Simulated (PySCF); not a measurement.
# C5H10O: NMR shielding calculation

- system: C5H10O
- method: GIAO KT2/pcSseg-1 NMR shielding, non-relativistic, IEF-PCM chloroform (PySCF 2.14.0)

The geometry comes from this level: GFN2-xTB. Figures and captions count atoms from 1; the log counts them from 0 in places.

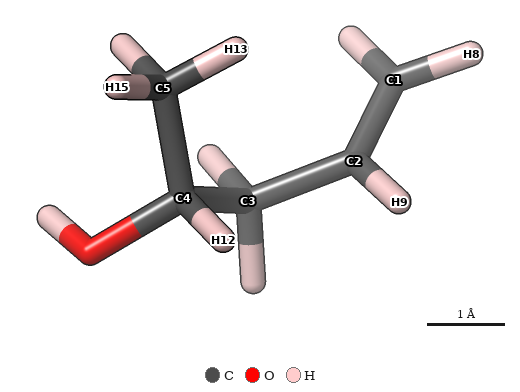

**Figure 1.** The input geometry (stick view, seen at a tilt; atoms are numbered from 1 in the order of the input). Bond lengths as drawn: C–C 1.32 to 1.54 Å, C–H 1.08 to 1.10 Å, C–O 1.41 Å and H–O 0.96 Å.

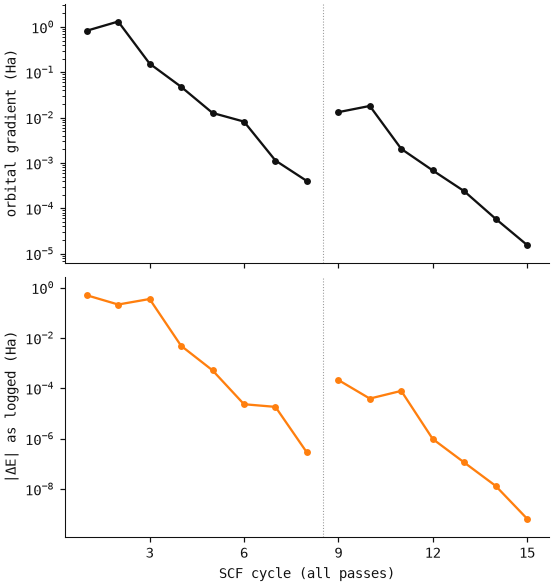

**Figure 2.** Convergence of the self-consistent field: orbital gradient and size of the energy change against the SCF cycle. The dotted line marks the change from a coarse to the final integration grid. The first 8 cycles use a coarse grid, the final grid takes over at cycle 9, and the field converges after 15 cycles in all.

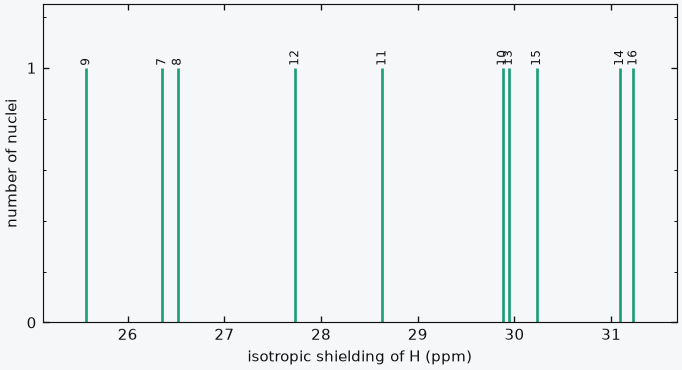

**Figure 3.** Isotropic shieldings of the hydrogen nuclei in this fixed geometry, labelled by atom number; shielding grows to the right, so chemical shift grows to the left. The least shielded is H9 (25.6 ppm), the most shielded H16 (31.2 ppm).

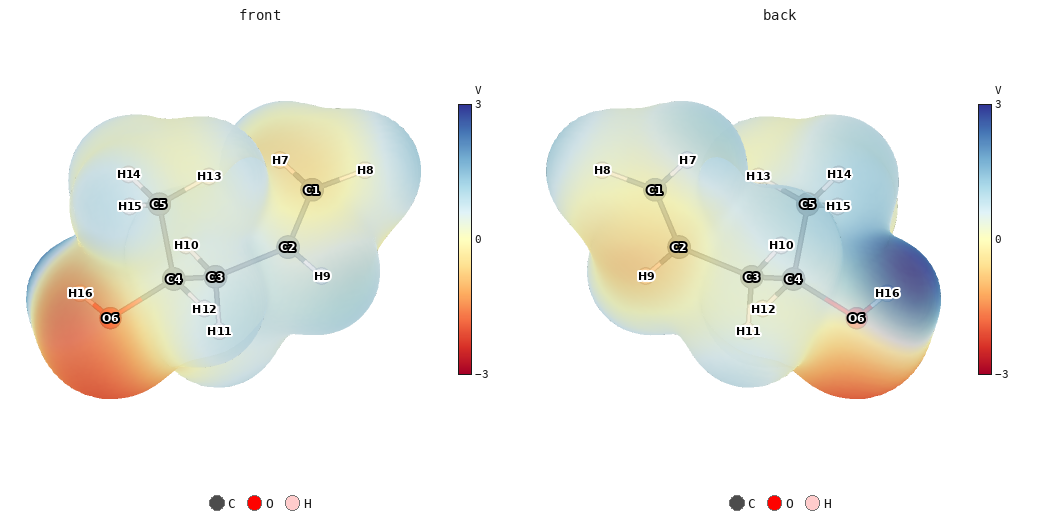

**Figure 4.** The electrostatic potential painted on the density surface at 0.004 e/bohr³, seen at a tilt and from behind; red is negative and blue positive.

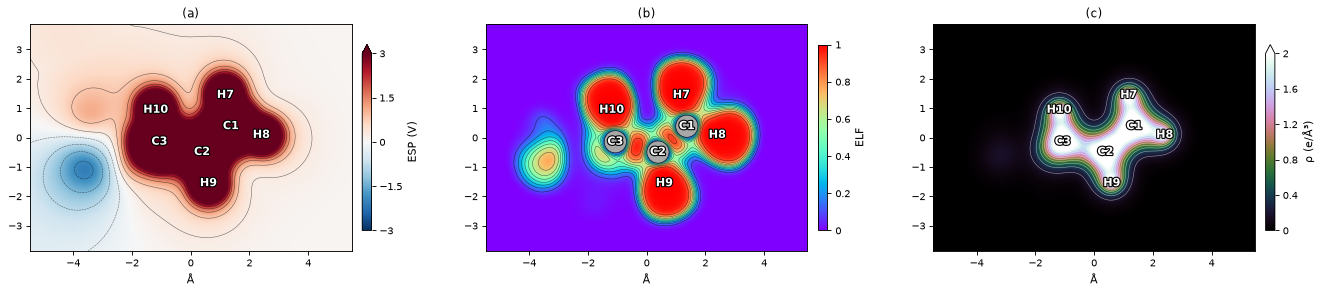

**Figure 5.** (a) molecular electrostatic potential; (b) ELF; (c) electron density on the plane of atoms C3, C2 and H9. Grey discs, where drawn, cover atomic cores. Atoms in the plane: C and H.

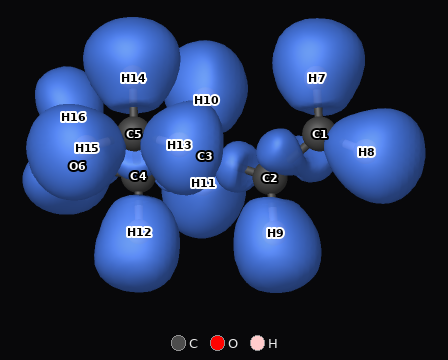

**Figure 6.** Isosurface of the electron localisation function at 0.75 (blue), seen from the side. Core shells and regions of very low density are left out. Values along the shortest contacts: C–C (1.32 Å): the ELF peaks at about 0.95 between the atoms; a multiple bond by its length, whose ELF region spreads away from the axis.

The input and output of the run follow.

## Input
```
{"job": {"kind": "nmr", "xc": "KT2", "basis": "pcSseg-1", "pop": false, "solvent": "chloroform"}, "charge": 0, "multiplicity": 1}
C      2.317914     0.632941     0.059433
C      1.459557    -0.329890     0.338740
C      0.322817    -0.733727    -0.541406
C     -1.036919    -0.564904     0.163173
C     -1.325819     0.908678     0.443001
O     -2.072537    -1.160987    -0.586980
H      2.253225     1.203176    -0.853094
H      3.124818     0.890506     0.724038
H      1.545917    -0.887735     1.262357
H      0.330421    -0.142120    -1.460730
H      0.429145    -1.788693    -0.810382
H     -1.025892    -1.123119     1.105730
H     -0.553530     1.325393     1.083477
H     -1.345681     1.472631    -0.488924
H     -2.290455     1.013196     0.933634
H     -2.163375    -0.679568    -1.417711
```

The first line tells a small driver script what to run in PySCF; the rest is the geometry in Å.

Command:
```bash
OMP_NUM_THREADS=1 python <driver script> task.json out
```

## The program's output
```
coarse grid: 12720 points
cycle   1  E = -276.0562901592  dE =  4.942e-01  |g| = 8.220e-01  |ddm| = 3.396e+00
cycle   2  E = -275.8448185942  dE =  2.115e-01  |g| = 1.311e+00  |ddm| = 2.056e+00
cycle   3  E = -276.1952099904  dE = -3.504e-01  |g| = 1.550e-01  |ddm| = 1.527e+00
cycle   4  E = -276.2000687136  dE = -4.859e-03  |g| = 4.784e-02  |ddm| = 1.718e-01
cycle   5  E = -276.2005827625  dE = -5.140e-04  |g| = 1.267e-02  |ddm| = 4.829e-02
cycle   6  E = -276.2006059512  dE = -2.319e-05  |g| = 8.167e-03  |ddm| = 1.609e-02
cycle   7  E = -276.2006241543  dE = -1.820e-05  |g| = 1.133e-03  |ddm| = 7.056e-03
cycle   8  E = -276.2006244350  dE = -2.807e-07  |g| = 4.002e-04  |ddm| = 1.349e-03
final grid: 120968 points
cycle   9  E = -276.2410290771  dE = -2.124e-04  |g| = 1.319e-02  |ddm| = 5.020e-02
cycle  10  E = -276.2409902291  dE =  3.885e-05  |g| = 1.808e-02  |ddm| = 2.610e-02
cycle  11  E = -276.2410687969  dE = -7.857e-05  |g| = 2.046e-03  |ddm| = 1.647e-02
cycle  12  E = -276.2410697649  dE = -9.679e-07  |g| = 6.861e-04  |ddm| = 2.103e-03
cycle  13  E = -276.2410698777  dE = -1.128e-07  |g| = 2.393e-04  |ddm| = 6.287e-04
cycle  14  E = -276.2410698910  dE = -1.327e-08  |g| = 5.893e-05  |ddm| = 2.486e-04
cycle  15  E = -276.2410698916  dE = -6.595e-10  |g| = 1.559e-05  |ddm| = 6.446e-05
converged SCF energy = -276.2410698916

GIAO shielding tensors (ppm)
atom      isotropic    diamagn.    paramagn.     s11        s22        s33       span
  0 C       72.571     254.658    -182.087    -26.198     88.867    155.043    181.241
  1 C       48.825     257.631    -208.806    -60.242     49.278    157.440    217.682
  2 C      132.293     250.989    -118.696    109.335    132.822    154.721     45.387
  3 C      111.677     247.329    -135.652     84.428    100.734    149.869     65.441
  4 C      160.419     250.415     -89.995    145.511    152.422    183.326     37.815
  5 O      255.672     390.097    -134.425    229.149    263.372    274.494     45.345
  6 H       26.356      32.116      -5.760     23.244     25.855     29.969      6.725
  7 H       26.516      29.149      -2.633     23.659     25.471     30.419      6.760
  8 H       25.572      32.222      -6.651     23.175     25.377     28.163      4.989
  9 H       29.877      33.771      -3.894     27.684     29.926     32.022      4.337
 10 H       28.633      30.873      -2.239     25.418     27.971     32.510      7.092
 11 H       27.732      31.932      -4.201     24.914     27.417     30.864      5.950
 12 H       29.941      32.021      -2.080     24.962     30.009     34.852      9.890
 13 H       31.091      32.080      -0.990     28.243     29.699     35.329      7.087
 14 H       30.232      29.674       0.558     26.715     27.713     36.268      9.552
 15 H       31.229      32.847      -1.618     23.920     29.000     40.767     16.847
```

## Key numbers

```json
{"quantity": "outcome", "value": "converged"}
{"quantity": "total energy", "value": "−276.241070 hartree"}
{"quantity": "HOMO", "value": "−6.00 eV"}
{"quantity": "LUMO", "value": "−0.63 eV"}
{"quantity": "dipole moment", "value": "1.46 D"}
{"quantity": "isotropic shielding, C", "value": "48.8 to 160.4 ppm"}
{"quantity": "isotropic shielding, O", "value": "255.7 ppm"}
{"quantity": "isotropic shielding, H", "value": "25.6 to 31.2 ppm"}
{"quantity": "hardware", "value": "1 CPU thread, shared host"}
{"quantity": "wall time", "value": "19 s"}
{"quantity": "peak memory", "value": "0.71 GiB"}
```

Hardware used: one thread of Intel Xeon at 2.8 GHz. The machine was shared with other jobs.
